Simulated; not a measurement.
**Localised basis functions on ZnS(100) slab, H on both faces (120 atoms)**

Wanted: errors and times of a linear-scaling basis for ZnS(100) slab, H on both faces (120 atoms). A setting counts as converged where the r.m.s. difference of forces stays under 1 % of the r.m.s. force.

Program: an electronic-structure code. Level of theory: Kohn-Sham DFT, PBE, PAW (set soft_2), plane waves. Results are calculated unless marked as measured.

**1. Set-up**

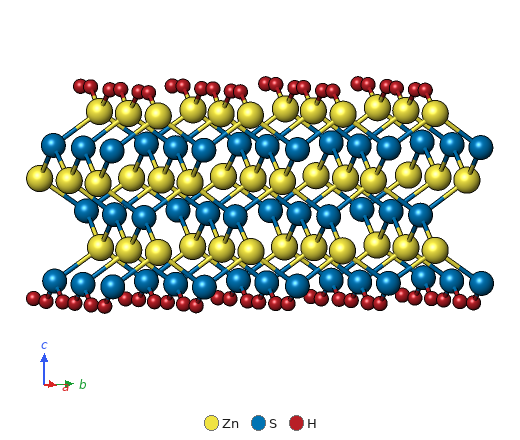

The cell as given, from the side, with the c axis up (zinc yellow, sulfur blue, hydrogen red). Bonds to atoms that aren't drawn are left out. Some periodic images of atoms are drawn too.

The cell holds 120 atoms: 36 Zn, 36 S and 48 H. Its edges and angles: a = 11.474 Å, b = 15.299 Å, c = 20.430 Å, α = 90.0°, β = 90.0°, γ = 90.0°. It derives from ZnS (zinc-blende). Zinc-blende ZnS (a = 5.409 Å), (100) slab of 6 atomic planes, 3 x 4 surface cells, H on the broken bonds of both faces, 12 Å of vacuum; displaced by a Gaussian of 0.02 Å. Regions: slab, 72 atoms (36 Zn and 36 S); hydrogen, 48 atoms (48 H). Vacuum lies along c.

Before any run, some limits are plain. Caps of real hydrogen don't mimic the fractional bonds of a polar compound, so surface states and strained caps may belong to the model. Beside vacuum, support functions can miss their usual error bounds without a warning. Sampling is at Γ alone, for a cell whose shortest periodic width is 11 Å.

**2. Plane-wave single point**

The first run fixes the reference, at a cutoff of 420 eV.

input.yaml reads:

```yaml
crystal:
  lattice:
    - [11.47422, 0.0, 0.0]
    - [0.0, 15.29896, 0.0]
    - [0.0, 0.0, 20.42979]
  atoms:
    - { symbol: Zn, position: [0.26612, 0.12541, 0.39749] }
    - { symbol: S, position: [0.26808, 0.24945, 0.33113] }
    - { symbol: Zn, position: [0.09841, 4.0e-05, 0.52933] }
    - { symbol: S, position: [0.10192, 0.12596, 0.46583] }
    - { symbol: Zn, position: [0.2647, 0.12289, 0.66107] }
    - { symbol: S, position: [0.26746, 0.24953, 0.59698] }
    - { symbol: Zn, position: [0.26678, 0.37523, 0.39786] }
    - { symbol: S, position: [0.26562, 0.49967, 0.33091] }
    - { symbol: Zn, position: [0.09932, 0.24921, 0.52887] }
    - { symbol: S, position: [0.09912, 0.37489, 0.4654] }
    - { symbol: Zn, position: [0.2674, 0.37597, 0.6626] }
    - { symbol: S, position: [0.26682, 0.50186, 0.59511] }
    - { symbol: Zn, position: [0.26742, 0.62397, 0.39527] }
    - { symbol: S, position: [0.26646, 0.75104, 0.33] }
    - { symbol: Zn, position: [0.10081, 0.49759, 0.53008] }
    - { symbol: S, position: [0.09795, 0.62613, 0.4628] }
    - { symbol: Zn, position: [0.26448, 0.62735, 0.6628] }
    - { symbol: S, position: [0.26581, 0.75113, 0.59628] }
    - { symbol: Zn, position: [0.26295, 0.87593, 0.39734] }
    - { symbol: S, position: [0.2667, 0.00095, 0.33322] }
    - { symbol: Zn, position: [0.09833, 0.74949, 0.5299] }
    - { symbol: S, position: [0.09978, 0.87365, 0.46377] }
    - { symbol: Zn, position: [0.26583, 0.87654, 0.66344] }
    - { symbol: S, position: [0.26565, 0.99782, 0.59606] }
    - { symbol: Zn, position: [0.60073, 0.12307, 0.39755] }
    - { symbol: S, position: [0.60051, 0.25041, 0.33054] }
    - { symbol: Zn, position: [0.43448, 0.00094, 0.53048] }
    - { symbol: S, position: [0.43461, 0.12357, 0.46371] }
    - { symbol: Zn, position: [0.59806, 0.12287, 0.66231] }
    - { symbol: S, position: [0.59752, 0.25081, 0.59523] }
    - { symbol: Zn, position: [0.59997, 0.37542, 0.39767] }
    - { symbol: S, position: [0.59902, 0.49775, 0.33174] }
    - { symbol: Zn, position: [0.4349, 0.25031, 0.53001] }
    - { symbol: S, position: [0.43045, 0.37772, 0.46421] }
    - { symbol: Zn, position: [0.60023, 0.37355, 0.6602] }
    - { symbol: S, position: [0.5999, 0.49895, 0.59624] }
    - { symbol: Zn, position: [0.59849, 0.62578, 0.399] }
    - { symbol: S, position: [0.59955, 0.74988, 0.33139] }
    - { symbol: Zn, position: [0.43386, 0.49981, 0.53084] }
    - { symbol: S, position: [0.43546, 0.62387, 0.46256] }
    - { symbol: Zn, position: [0.60146, 0.62353, 0.66426] }
    - { symbol: S, position: [0.60187, 0.74772, 0.59559] }
    - { symbol: Zn, position: [0.60057, 0.87472, 0.39735] }
    - { symbol: S, position: [0.59772, 0.99981, 0.33196] }
    - { symbol: Zn, position: [0.4345, 0.75015, 0.53028] }
    - { symbol: S, position: [0.435, 0.87369, 0.465] }
    - { symbol: Zn, position: [0.59995, 0.87467, 0.66315] }
    - { symbol: S, position: [0.60174, 0.99974, 0.59639] }
    - { symbol: Zn, position: [0.93303, 0.12525, 0.39812] }
    - { symbol: S, position: [0.93443, 0.2496, 0.3302] }
    - { symbol: Zn, position: [0.76635, 0.001, 0.53003] }
    - { symbol: S, position: [0.76497, 0.12589, 0.46345] }
    - { symbol: Zn, position: [0.93301, 0.12483, 0.66257] }
    - { symbol: S, position: [0.93418, 0.24828, 0.59559] }
    - { symbol: Zn, position: [0.93317, 0.37634, 0.39826] }
    - { symbol: S, position: [0.93422, 0.50189, 0.33064] }
    - { symbol: Zn, position: [0.76618, 0.2504, 0.53003] }
    - { symbol: S, position: [0.76446, 0.37352, 0.46336] }
    - { symbol: Zn, position: [0.93365, 0.37446, 0.66256] }
    - { symbol: S, position: [0.93593, 0.50179, 0.59535] }
    - { symbol: Zn, position: [0.93174, 0.6247, 0.39813] }
    - { symbol: S, position: [0.93149, 0.74937, 0.33434] }
    - { symbol: Zn, position: [0.76576, 0.50114, 0.53067] }
    - { symbol: S, position: [0.76804, 0.62592, 0.46183] }
    - { symbol: Zn, position: [0.93144, 0.6265, 0.66277] }
    - { symbol: S, position: [0.93281, 0.75025, 0.59626] }
    - { symbol: Zn, position: [0.93276, 0.87586, 0.39741] }
    - { symbol: S, position: [0.9341, 0.00128, 0.33245] }
    - { symbol: Zn, position: [0.76752, 0.74707, 0.53067] }
    - { symbol: S, position: [0.76821, 0.87494, 0.46298] }
    - { symbol: Zn, position: [0.93137, 0.8763, 0.66251] }
    - { symbol: S, position: [0.93523, 0.99914, 0.59583] }
    - { symbol: H, position: [0.17387, 0.25064, 0.29407] }
    - { symbol: H, position: [0.36054, 0.24951, 0.29303] }
    - { symbol: H, position: [0.37689, 0.12484, 0.70481] }
    - { symbol: H, position: [0.156, 0.12453, 0.70706] }
    - { symbol: H, position: [0.36313, 0.5015, 0.29294] }
    - { symbol: H, position: [0.16801, 0.49952, 0.29397] }
    [... 36 atom lines left out ...]
    - { symbol: H, position: [0.82311, 0.62417, 0.70591] }
    - { symbol: H, position: [0.04392, 0.62577, 0.70796] }
    - { symbol: H, position: [0.02721, 0.00029, 0.29565] }
    - { symbol: H, position: [0.83918, 0.00192, 0.29341] }
    - { symbol: H, position: [0.82157, 0.8751, 0.70602] }
    - { symbol: H, position: [0.04408, 0.87617, 0.70632] }
kpoints:
  mp_grid: { grid: [1, 1, 1] }
hamiltonian:
  xc: pbe
scf:
  occupations: { method: fermi_dirac, width: 0.025 }
output:
  forces: true
  populations: intrinsic
  dos:
    method: { smearing: { sigma: 0.15 } }
    de: 0.1
    projected:
      site_lists:
        H: [H]
        S: [S]
        Zn: [Zn]
        slab: [0, 1, 2, 3, 4, 5, 6, 7, 8, 9, 10, 11, 12, 13, 14, 15, 16, 17, 18, 19, 20, 21, 22, 23, 24, 25, 26, 27, 28, 29, 30, 31, 32, 33, 34, 35, 36, 37, 38, 39, 40, 41, 42, 43, 44, 45, 46, 47, 48, 49, 50, 51, 52, 53, 54, 55, 56, 57, 58, 59, 60, 61, 62, 63, 64, 65, 66, 67, 68, 69, 70, 71]
        hydrogen: [72, 73, 74, 75, 76, 77, 78, 79, 80, 81, 82, 83, 84, 85, 86, 87, 88, 89, 90, 91, 92, 93, 94, 95, 96, 97, 98, 99, 100, 101, 102, 103, 104, 105, 106, 107, 108, 109, 110, 111, 112, 113, 114, 115, 116, 117, 118, 119]
  eigenvalues: true
  write_density: true
  write_potential: true
  volumetric_format: npy
  elf: true
```

Launch:

```console
$ dft run input.yaml --threads 8 --pin off --max-ram 15872MiB --backend cpu --events-out ev --progress --plain --runs-dir out
```

Numbers of over 12 decimals in the logs are rounded to 6 here.

What it wrote:

```text
Engine: dft, aarch64-unknown-linux-gnu
Pseudopotentials: kind: paw
Pseudopotential: Zn, paw, valence charge 12, recommended cutoff 420 eV (normal), Zn.paw
Pseudopotential: S, paw, valence charge 6, recommended cutoff 420 eV (normal), S.paw
Pseudopotential: H, paw, valence charge 1, recommended cutoff 420 eV (normal), H.paw
[... 5 lines on functional and potentials left out ...]
Crystal: 120 atoms, lattice volume = 3586.320 Å³
Basis set: ecut = 420 eV, 70077 PW (Γ), exchange–correlation on 160×216×288 points (8 copies of the dense FFT grid, shifted against one another)
Bands: 468, of which v1, the nominal top of the filled ones, is band 348 counted from 1 (347 counted from 0)
Symmetry: 1 space group operations
Space group: P1 (ITA 1), of the structure as read, at distance tolerance 1.5e-4 Å
k-points: 1
[... 7 lines on functional and potentials left out ...]
Initial density: superposition of atomic densities (neutral atoms: chi_scale 0, normalization atom), corrected by the library's trained network
Initial wavefunctions: pseudopotential atomic-orbital guess
Functional: x = pbe(κ = 0.804, μ = 0.219515), c = pbe(β = 0.066725)
SCF iter   1: F=—  HF=-152724.829922 eV  |F-HF|=—  |Δ(HF+E_count)|=         —  Δρ=7.58e-3  dr2=1.30e1  ethr=1.77e-3  ⟨swp⟩=8.0  Hψ=2274  notcnv=0  defer=38
preconditioner: auto → Resta (q_TF=auto, 2.076 Å⁻¹)  ε∞=3.4  [insulator: Δε(μ)=0.600 eV  Ē_g=10.663 eV  σ=0.025 eV  W_gap=1.00  n_scr=544 (ndim 8)  ℏωp=16.4 eV  f_vac=0.489  D(μ)=0.00/eV (n_scr^D=0)  ε∞_Penn≈3.4  vacuum switching on, ρ_ref=8.2e-3 e/Å³]
SCF iter   2: F=—  HF=-152722.285377 eV  |F-HF|=—  |Δ(HF+E_count)|=    2.54e0  Δρ=3.87e-3  dr2=1.08e0  ethr=1.77e-3  ⟨swp⟩=2.0  Hψ=569  notcnv=0  defer=109
SCF iter   3: F=—  HF=-152722.114719 eV  |F-HF|=—  |Δ(HF+E_count)|=   1.71e-1  Δρ=1.87e-3  dr2=2.38e-1  ethr=1.56e-4  ⟨swp⟩=3.0  Hψ=1117  notcnv=0  defer=103
SCF iter   4: F=—  HF=-152722.117707 eV  |F-HF|=—  |Δ(HF+E_count)|=   2.99e-3  Δρ=1.53e-3  dr2=1.41e-1  ethr=3.42e-5  ⟨swp⟩=3.0  Hψ=728  notcnv=0  defer=103
SCF iter   5: F=—  HF=-152722.092719 eV  |F-HF|=—  |Δ(HF+E_count)|=   2.50e-2  Δρ=3.04e-4  dr2=5.20e-3  ethr=2.02e-5  ⟨swp⟩=2.0  Hψ=691  notcnv=0  defer=103
SCF iter   6: F=—  HF=-152722.094743 eV  |F-HF|=—  |Δ(HF+E_count)|=   2.02e-3  Δρ=1.67e-4  dr2=1.86e-3  ethr=7.47e-7  ⟨swp⟩=2.0  Hψ=714  notcnv=0  defer=103
SCF iter   7: F=—  HF=-152722.094951 eV  |F-HF|=—  |Δ(HF+E_count)|=   2.07e-4  Δρ=7.38e-5  dr2=5.00e-4  ethr=2.67e-7  ⟨swp⟩=2.0  Hψ=677  notcnv=0  defer=103
SCF iter   8: F=—  HF=-152722.095000 eV  |F-HF|=—  |Δ(HF+E_count)|=   4.95e-5  Δρ=2.62e-5  dr2=4.30e-5  ethr=7.18e-8  ⟨swp⟩=2.0  Hψ=674  notcnv=0  defer=103
SCF iter   9: F=—  HF=-152722.096690 eV  |F-HF|=—  |Δ(HF+E_count)|=   1.69e-3  Δρ=8.72e-6  dr2=3.95e-6  ethr=6.17e-9  ⟨swp⟩=2.0  Hψ=780  notcnv=0  defer=103
SCF iter  10: F=—  HF=-152722.096693 eV  |F-HF|=—  |Δ(HF+E_count)|=   2.50e-6  Δρ=3.44e-6  dr2=6.99e-7  ethr=5.67e-10  ⟨swp⟩=2.0  Hψ=714  notcnv=0  defer=103
SCF iter  11: F=—  HF=-152722.096693 eV  |F-HF|=—  |Δ(HF+E_count)|=   5.22e-7  Δρ=1.98e-6  dr2=2.87e-7  ethr=1.00e-10  ⟨swp⟩=2.0  Hψ=714  notcnv=0  defer=103
SCF iter  12: F=-152722.096693 eV  HF=-152722.096693 eV  |F-HF|=2.36e-9  |Δ(HF+E_count)|=   6.37e-8  Δρ=9.35e-7  dr2=3.82e-8  ethr=1.44e-11  ⟨swp⟩=20.0  Hψ=5024  notcnv=0
SCF 1 converged in 12 iterations: F = -152722.096693 eV  dr2 = 3.82e-8
  greatest PAW one-centre occupation: 0.985 electrons in one spin orbital (limit 2), on the Zn atom at site 54 (counted from 0), in its partial waves of l = 2
WARN: The output density's exchange-correlation potential varies sharply where the density is thin. Do not read a vacuum level from v_tot or v_xc, or from such a field of the output density. On a cell that repeats whose density bears no net charge and no dipole along the vacuum's axis use v_es (v_loc + v_h of the components); [...]
SCF converged after 12 iterations
Free energy (F): -152722.096693 eV
Harris-Foulkes:  -152722.096693 eV  (|F-HF|=2.36e-9)
Internal energy: -152722.096571 eV  (E = F + TS)
E sigma→0 (E₀):  -152722.096632 eV
Entropy (-TS):   -0.000122 eV (-0.001 meV/atom)
Fermi energy:    1.033041 eV
--- Per-component energies (eV) ---
  E_band       = -4450.160006
  E_kinetic    = 9245.458747
  E_local      = -356933.937394  (includes V_loc(G=0)·N_el)
  E_nonlocal   = 23161.167638
  E_hartree    = 170030.230605
  E_xc         = -8874.907997
  E_vxc        = -5584.599508  (∫ρ·V_xc dr)
  E_paw        = -87384.079248  (= ΣΔE_a)
  E_vpaw       = -14398.659952  (= ΣTr[D̂ρ^β])
  E_aug_tail   = -0.069036  (compensation charges beyond the density's cutoff)
  E_ewald      = 98034.040115
  E_smearing   = -0.000122  (= −TS)
  E_closure    = -0.000000  (closes the sum)
  Σ components = -152722.096693   (vs F -152722.096693, Δ=0.00e0)
--- Forces (eV/Å), atoms counted from 1 ---
  atom   1  Zn     0.09537365     0.00994879     1.21948446
  atom   2  S     -0.23672334     0.08718366     2.26673502
  atom   3  Zn     0.16475524    -0.13679300     0.87441809
  atom   4  S     -0.17250320    -0.19326931    -1.39038097
  atom   5  Zn     0.13419940     0.04174798    -0.07291281
  atom   6  S     -0.11053231     0.05991817    -1.17908714
  atom   7  Zn    -0.13965958     0.04854522     1.02318417
  atom   8  S      0.01634567    -0.12930168     1.06020567
  atom   9  Zn     0.19488704     0.14481093     1.21605059
  atom  10  S      0.03130262    -0.09129891    -1.35851396
  atom  11  Zn    -0.09186719     0.03284708    -0.36508507
  atom  12  S      0.00653428    -0.05055502    -0.67862347
  atom  13  Zn    -0.07030744     0.18746912     1.24152924
  atom  14  S     -0.00850653     0.02877966     1.55919826
[...]
atom 119  H     -1.03835610    -0.00765544     0.54329840
  atom 120  H      0.81864511    -0.01500901     0.35533692
  max |Σ_I F_I| component: 8.87e-6 eV/Å
--- Band table (eV) ---
  k-point 0: bands = ["-16.8809", "-16.7995", "-16.7328", "-16.6082", [... 452 levels ...], "5.9749", "5.9762", "5.9857", "5.9936", "6.0020", "6.0095", "6.0216", "6.0578", "6.1009", "6.1105", "6.1313", "6.1344"]
--- intrinsic populations: 120 sites ---
  site symbol       q [e]
     0     Zn     10.7627
     1      S      6.3713
     2     Zn     10.7704
[...]
119      H      1.3607
  spilling = 0.000000 (of n_electrons = 696.000000)
```

Elapsed: 39 s, on 8 threads of Arm Neoverse V2, shared host; peak memory 4.6 GiB.

Reading the cycles: dr2 is the Hartree energy of the density residual (eV), the measure of convergence; HF is the Harris–Foulkes estimate of the energy, which meets the free energy F at convergence.

The program notes that the exchange-correlation potential is rough where the density is thin.

The run gave:

```yaml
free_energy: -152722.0967 eV
free_energy_per_atom: -1272.6841 eV/atom
scf_cycles: 12
r_m_s_force_component: 0.9853 eV/Å
longest_force: 3.892 eV/Å
fermi_energy: 1.033 eV
spacing_of_highest_filled_and_lowest_empty_level: 0.486 eV
```

The r.m.s. force component of 0.99 eV/Å sets the scale for the differences below.

**3. Support functions low**

The cell is solved in localised support functions.

This step: Kohn-Sham DFT, PBE, PAW (set soft_2), localised support functions (low).

input.yaml, the sections that differ from step 2:

```yaml
scf:
  occupations: { method: fermi_dirac, width: 0.025 }
  eigensolver: { kind: { support_functions: { accuracy: low } } }
  mixing: { beta: 0.4 }
  max_iter: 150
output:
  forces: true
  eigenvalues: true
# crystal, kpoints, hamiltonian: as in step 2
```

What it wrote:

```text
Warning: scf.eigensolver.kind.support_functions: disabling space-group detection — the functions' gradient is summed over unrotated k-points, so no spatial operation reduces the k-mesh or symmetrises the density; time reversal is kept, so that k and −k are solved as one point where they differ and the mesh holds both, and exact exchange and, on two spinor components, a DFT+U term hold to it where the run has them: [...]
settings of this run that can trade accuracy for cost: scf.eigensolver.kind.support_functions; scf.eigensolver.kind.support_functions.accuracy: low [...]
[...]
Crystal: 120 atoms, lattice volume = 3586.320 Å³
Basis set: ecut = 420 eV, 70077 PW (Γ), exchange–correlation on 160×216×288 points (8 copies of the dense FFT grid, shifted against one another)
Bands: 418, of which v1, the nominal top of the filled ones, is band 348 counted from 1 (347 counted from 0)
Symmetry: 1 space group operations
k-points: 1
[...]
SCF iter   1: F=—  HF=-152676.226153 eV  |F-HF|=—  |Δ(HF+E_count)|=         —  Δρ=5.08e-2  dr2=3.11e2  ethr=1.00e-1
[...]
SCF iter  17: F=-152722.317123 eV  HF=-152722.316789 eV  |F-HF|=3.33e-4  |Δ(HF+E_count)|=   1.82e-3  Δρ=1.12e-5  dr2=1.57e-5  ethr=1.06e-8
SCF 1 converged in 17 iterations: F = -152722.343587 eV  dr2 = 1.57e-5
[...]
SCF converged after 17 iterations
Stability not checked: this state was not tested for a lower state beside it, because the mixer in use, unlike msr1, does not test its closes by its own steps (another_mixer; see scf.mixing.algorithm and scf.lower_state_search)
Free energy (F): -152722.343587 eV
[...]
Internal energy: -152722.343465 eV  (E = F + TS)
E sigma→0 (E₀):  -152722.343526 eV
Entropy (-TS):   -0.000121 eV (-0.001 meV/atom)
Fermi energy:    1.031836 eV
[...]
--- Forces (eV/Å), atoms counted from 1 ---
  atom   1  Zn     0.09538131     0.00991339     1.21928381
  atom   2  S     -0.23616163     0.08724142     2.26113815
  atom   3  Zn     0.16479192    -0.13677128     0.87510797
  atom   4  S     -0.17240352    -0.19347995    -1.39043292
  atom   5  Zn     0.13378014     0.04162770    -0.07141272
  atom   6  S     -0.11044306     0.05995000    -1.17937555
  atom   7  Zn    -0.13949728     0.04859192     1.02297024
  atom   8  S      0.01744547    -0.12956079     1.05507770
  atom   9  Zn     0.19478236     0.14480921     1.21668995
  atom  10  S      0.03127005    -0.09151544    -1.35849745
  atom  11  Zn    -0.09177478     0.03274242    -0.36295739
  atom  12  S      0.00660042    -0.05064864    -0.67904228
  atom  13  Zn    -0.07024934     0.18755130     1.24154719
  atom  14  S     -0.00833399     0.02853794     1.55445384
[...]
atom 119  H     -1.03620690    -0.00759398     0.54199411
  atom 120  H      0.81820064    -0.01492705     0.35453614
  max |Σ_I F_I| component: 3.07e-3 eV/Å
--- Band table (eV) ---
[...]
```

Run time: 80 s. Hardware: 8 threads; peak memory 4.9 GiB; 10 min of CPU time.

The program notes that the band table was not solved further than the SCF left it and it switched symmetry off. Further notices: vacuum switching off with vacuum.

Keys that differ from the reference: support_functions.accuracy = "low", scf.max_iter = 150 and scf.mixing.beta = 0.4.

Forces differ from the reference by 1.4 meV/Å r.m.s., 0.14 % of their size, well within a tolerance of 1 %; the energy by -2.1 meV/atom. It took 80 s and 17 cycles; the reference's time can't be set against it, since the two runs asked for unlike analyses.

**4. Support functions medium**

With localised support functions most steps grow linearly with size, though the diagonalisation grows faster unless the density matrix is cut; this run measures error and cost at this size.

This step: Kohn-Sham DFT, PBE, PAW (set soft_2), localised support functions (medium).

input.yaml, the sections that differ from step 3:

```yaml
scf:
  occupations: { method: fermi_dirac, width: 0.025 }
  eigensolver: { kind: { support_functions: { accuracy: medium } } }
  mixing: { beta: 0.4 }
  max_iter: 150
# crystal, kpoints, hamiltonian, output: as in step 3
```

What it wrote:

```text
[...]
Crystal: 120 atoms, lattice volume = 3586.320 Å³
Basis set: ecut = 420 eV, 70077 PW (Γ), exchange–correlation on 160×216×288 points (8 copies of the dense FFT grid, shifted against one another)
Bands: 418, of which v1, the nominal top of the filled ones, is band 348 counted from 1 (347 counted from 0)
Symmetry: 1 space group operations
k-points: 1
[...]
SCF iter   1: F=—  HF=-152676.252996 eV  |F-HF|=—  |Δ(HF+E_count)|=         —  Δρ=5.07e-2  dr2=3.09e2  ethr=1.00e-1
[...]
SCF iter  18: F=—  HF=-152722.318735 eV  |F-HF|=—  |Δ(HF+E_count)|=   1.28e-3  Δρ=6.44e-6  dr2=5.46e-6  ethr=1.59e-9  κ⁻¹=2.3e-5(r=7)
SCF iter  19: F=-152722.318866 eV  HF=-152722.318823 eV  |F-HF|=4.33e-5  |Δ(HF+E_count)|=   8.81e-5  Δρ=4.83e-6  dr2=1.74e-6  ethr=7.85e-10
SCF 1 converged in 19 iterations: F = -152722.343634 eV  dr2 = 1.74e-6
[...]
SCF converged after 19 iterations
[...]
Free energy (F): -152722.343634 eV
[...]
Internal energy: -152722.343513 eV  (E = F + TS)
E sigma→0 (E₀):  -152722.343574 eV
Entropy (-TS):   -0.000121 eV (-0.001 meV/atom)
Fermi energy:    1.032092 eV
[...]
Σ components = -152722.343634   (vs F -152722.343634, Δ=0.00e0)
--- Forces (eV/Å), atoms counted from 1 ---
  atom   1  Zn     0.09543247     0.00991493     1.21937124
  atom   2  S     -0.23642449     0.08723215     2.26106141
  atom   3  Zn     0.16476338    -0.13682677     0.87498960
  atom   4  S     -0.17240553    -0.19341611    -1.39048644
[...]
atom 120  H      0.81799853    -0.01494132     0.35456740
  max |Σ_I F_I| component: 3.00e-3 eV/Å
--- Band table (eV) ---
[...]
```

The job ended after 89 s (8 threads; peak memory 5 GiB).

Keys that differ from the reference: support_functions.accuracy = "medium", scf.max_iter = 150 and scf.mixing.beta = 0.4.

Forces differ from the reference by 1.5 meV/Å r.m.s., 0.15 % of their size, well within a tolerance of 1 %; the energy by -2.1 meV/atom. It took 89 s and 19 cycles; the reference's time can't be set against it, since the two runs asked for unlike analyses.

[end of part 1 of 2]

[Logs are printed without paths, hosts, clocks, repeated set-up lines and the standing remarks that a program may print on its own settings, such as how far it seeks lower states.]

[Hosts, paths, dates, database ids (printed as entryN), source tags and the programs' standing remarks are cut or masked in the printed files.]
